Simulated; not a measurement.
# Y₂CF₂: infrared and Raman lines

A single layer of Y₂CF₂ with a hexagonal cell, 5.0 Å from its lowest to its highest nuclei, with a = 3.534 Å in the plane. The modes were computed with PBEsol by linear response (a plane-wave cutoff of 420 eV and 12 × 12 × 1 k-points). Each line is drawn with a width of 6 cm⁻¹, chosen for the plot; the lines are those of transverse modes.

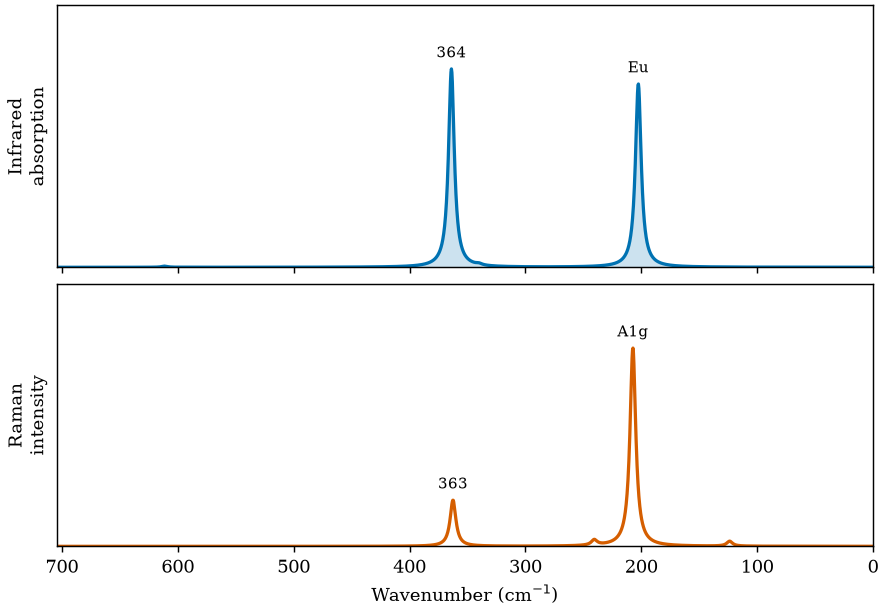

Of the 15 modes at the zone centre three are acoustic. The other 12 lie at eight frequencies. The strongest infrared line is the one at 363.9 cm⁻¹. In the Raman spectrum the A1g mode at 207.3 cm⁻¹ stands out. No mode appears in both spectra, as must be in a crystal with inversion symmetry.

The run (DFPT phonons and Raman tensors, PBEsol, Y2CF2, 5 atoms, k-mesh 12×12×1, cutoff 420 eV) took 18 min on 8 threads of Arm Neoverse N1, shared host.
